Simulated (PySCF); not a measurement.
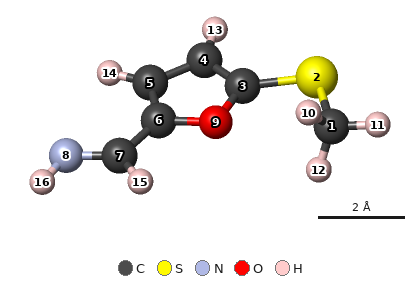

Figure 1. The input geometry (ball-and-stick view, seen at a tilt; atoms are numbered from 1 in the order of the input).

**Spin–spin coupling calculation of C6H7NOS**

- system: C6H7NOS
- method: revPBE/MINI indirect spin-spin coupling, non-relativistic, gas phase (PySCF 2.14.0)

The geometry comes from this level: GFN2-xTB. Figures and captions count atoms from 1; the log counts them from 0 in places.

## Input
```
{"job": {"kind": "j", "xc": "revPBE", "basis": "MINI"}, "charge": 0, "multiplicity": 1}
C     -2.867983    -0.940946     0.113039
S     -2.606188     0.856214     0.067120
C     -0.870107     0.900036    -0.048408
C     -0.026090     1.982704    -0.119581
C      1.269396     1.448561    -0.199035
C      1.137881     0.078424    -0.171474
C      2.104833    -0.977706    -0.222499
N      3.341520    -0.721180    -0.307895
O     -0.184972    -0.250132    -0.078377
H     -2.485645    -1.384690    -0.800930
H     -3.939742    -1.090861     0.187653
H     -2.365766    -1.355569     0.981483
H     -0.319809     3.011223    -0.113628
H      2.196501     1.977362    -0.269047
H      1.665076    -1.984597    -0.178898
H      3.943497    -1.539899    -0.337598
```

The first line tells a small driver script what to run in PySCF; the rest is the geometry in Å.

Hardware: 1 CPU thread, shared host.

Launched with:
```bash
OMP_NUM_THREADS=1 python <driver script> task.json out
```

## What the program printed
```
coarse grid: 14632 points
cycle   1  E = -755.8221207568  dE =  1.607e+00  |g| = 5.117e-01  |ddm| = 6.739e+00
cycle   2  E = -755.4303328263  dE =  3.918e-01  |g| = 1.190e+00  |ddm| = 2.893e+00
cycle   3  E = -755.9043740269  dE = -4.740e-01  |g| = 1.555e-01  |ddm| = 2.234e+00
cycle   4  E = -755.9100246395  dE = -5.651e-03  |g| = 8.500e-02  |ddm| = 3.638e-01
cycle   5  E = -755.9122245464  dE = -2.200e-03  |g| = 1.889e-02  |ddm| = 1.332e-01
cycle   6  E = -755.9123319543  dE = -1.074e-04  |g| = 7.785e-03  |ddm| = 4.628e-02
cycle   7  E = -755.9123545181  dE = -2.256e-05  |g| = 1.200e-03  |ddm| = 1.647e-02
cycle   8  E = -755.9123550471  dE = -5.291e-07  |g| = 5.135e-04  |ddm| = 3.312e-03
final grid: 138800 points
cycle   9  E = -755.9208937230  dE = -1.039e-05  |g| = 8.508e-03  |ddm| = 3.507e-02
cycle  10  E = -755.9208669121  dE =  2.681e-05  |g| = 1.229e-02  |ddm| = 3.829e-02
cycle  11  E = -755.9209180093  dE = -5.110e-05  |g| = 2.463e-03  |ddm| = 2.347e-02
cycle  12  E = -755.9209199246  dE = -1.915e-06  |g| = 6.111e-04  |ddm| = 4.702e-03
cycle  13  E = -755.9209200627  dE = -1.382e-07  |g| = 9.957e-05  |ddm| = 1.240e-03
cycle  14  E = -755.9209200657  dE = -3.030e-09  |g| = 2.985e-05  |ddm| = 1.907e-04
cycle  15  E = -755.9209200660  dE = -2.356e-10  |g| = 1.358e-05  |ddm| = 5.976e-05
```

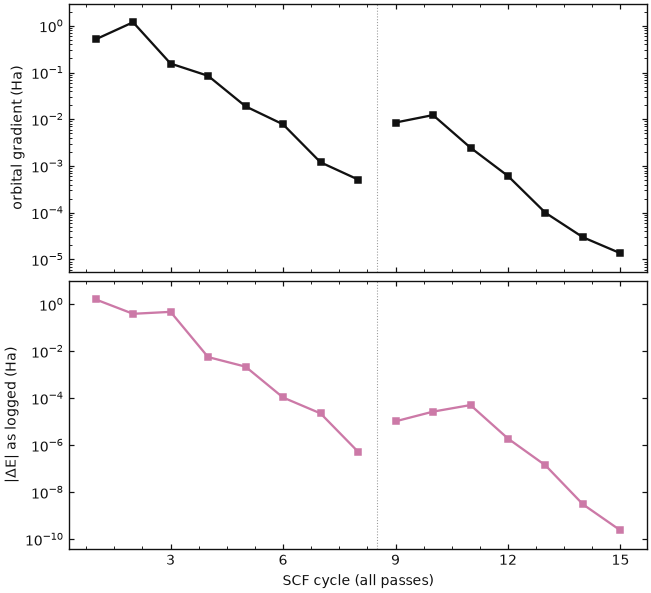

Figure 2. Convergence of the self-consistent field: orbital gradient and size of the energy change against the SCF cycle. The dotted line marks the change from a coarse to the final integration grid. The first 8 cycles use a coarse grid, the final grid takes over at cycle 9, and the field converges after 15 cycles in all.

```
converged SCF energy = -755.9209200660

Indirect spin-spin couplings (Hz)
  i      j    bonds     total        FC       PSO       DSO        SD
  0 C    9 H    1     74.934    74.275    -0.317     0.976         -
  0 C   10 H    1     73.001    72.377    -0.289     0.913         -
  0 C   11 H    1     74.901    74.242    -0.317     0.976         -
  0 C   12 H    4     -0.288    -0.002     0.034    -0.320         -
  1 S    9 H    2      0.914     0.785     0.152    -0.024         -
  1 S   10 H    2      4.269     3.788     0.503    -0.021         -
  1 S   11 H    2      0.917     0.789     0.152    -0.023         -
  1 S   12 H    3     -0.436    -0.263    -0.172    -0.001         -
  2 C    9 H    3      0.886     0.804    -0.089     0.171         -
  2 C   10 H    3      4.366     4.652     0.079    -0.365         -
  2 C   11 H    3      0.892     0.808    -0.089     0.173         -
  2 C   12 H    2      0.383     1.482    -0.990    -0.109         -
  2 C   13 H    3      3.856     4.396    -0.113    -0.427         -
  2 C   14 H    4     -0.244     0.023    -0.015    -0.252         -
  3 C    9 H    4     -0.225     0.055    -0.051    -0.229         -
  3 C   11 H    4     -0.223     0.056    -0.051    -0.228         -
  3 C   12 H    1    100.449    98.898     0.278     1.273         -
  3 C   13 H    2     -1.003     0.108    -0.824    -0.287         -
  3 C   14 H    4     -0.150     0.204    -0.020    -0.334         -
  3 C   15 H    5     -0.215     0.096     0.009    -0.320         -
  4 C    9 H    5     -0.361    -0.119    -0.044    -0.198         -
  4 C   11 H    5     -0.361    -0.119    -0.044    -0.198         -
  4 C   12 H    2     -1.185    -0.048    -0.841    -0.296         -
  4 C   13 H    1     99.437    98.072     0.115     1.250         -
  4 C   14 H    3      2.058     2.419     0.047    -0.408         -
  4 C   15 H    4     -0.802    -0.603     0.159    -0.358         -
  5 C   10 H    5     -0.292    -0.005    -0.006    -0.281         -
  5 C   12 H    3      3.308     3.824    -0.067    -0.449         -
  5 C   13 H    2      0.140     1.387    -1.103    -0.143         -
  5 C   14 H    2      1.524     1.859    -0.415     0.080         -
  5 C   15 H    3     11.480    12.034    -0.071    -0.482         -
  6 C   12 H    4     -0.286     0.011     0.038    -0.334         -
  6 C   13 H    3      0.339     0.609    -0.210    -0.060         -
  6 C   14 H    1     78.209    76.836     0.093     1.280         -
  6 C   15 H    2     -4.825    -1.670    -2.599    -0.556         -
  7 N   14 H    2     -0.676    -2.904     2.006     0.222         -
  7 N   15 H    1    -11.069   -12.665     2.004    -0.408         -
  8 O    9 H    4     -0.289     0.044    -0.101    -0.231         -
  8 O   10 H    4     -0.336    -0.432    -0.026     0.122         -
  8 O   11 H    4     -0.289     0.043    -0.101    -0.231         -
  8 O   12 H    3      0.906     0.115     0.520     0.271         -
  8 O   13 H    3      0.743    -0.049     0.525     0.267         -
  8 O   14 H    3      0.657     0.831    -0.009    -0.165         -
  8 O   15 H    4     -1.205    -1.397     0.031     0.161         -
  9 H   10 H    2     -8.160    -6.836     0.656    -1.981         -
  9 H   11 H    2     -7.199    -6.030     0.624    -1.793         -
  9 H   12 H    5     -1.002    -0.061     0.144    -1.085         -
  9 H   13 H    6     -0.763     0.020     0.143    -0.926         -
  9 H   14 H    7      0.482     0.000    -0.129     0.611         -
  9 H   15 H    8     -0.364    -0.040     0.029    -0.353         -
 10 H   11 H    2     -8.164    -6.840     0.656    -1.980         -
 10 H   12 H    5     -0.984     0.033     0.140    -1.157         -
 10 H   13 H    6     -0.750     0.150     0.164    -1.064         -
 10 H   14 H    7     -0.338     0.001     0.062    -0.401         -
 10 H   15 H    8     -0.522     0.004     0.085    -0.611         -
 11 H   12 H    5     -1.000    -0.061     0.144    -1.082         -
 11 H   13 H    6     -0.762     0.020     0.143    -0.925         -
 11 H   14 H    7      0.480     0.000    -0.129     0.609         -
 11 H   15 H    8     -0.365    -0.040     0.029    -0.354         -
 12 H   13 H    3      0.915     1.722    -0.032    -0.774         -
 12 H   14 H    5     -0.814     0.338     0.227    -1.379         -
 12 H   15 H    6     -0.980    -0.014     0.170    -1.136         -
 13 H   14 H    4     -1.442    -0.083     0.274    -1.632         -
 13 H   15 H    5     -0.985     0.154     0.079    -1.218         -
 14 H   15 H    3      6.532     7.759    -0.783    -0.445         -
```

## Results in brief

```csv
quantity,value
outcome,converged
total energy,−755.920920 hartree
HOMO,−6.60 eV
LUMO,−3.50 eV
dipole moment,2.88 D
wall time,7.8 s
peak memory,0.41 GiB
```

## Notes

Settings chosen away from the usual ones: revPBE/MINI.

Hardware: one thread of Arm Neoverse V2. The machine was shared with other jobs.
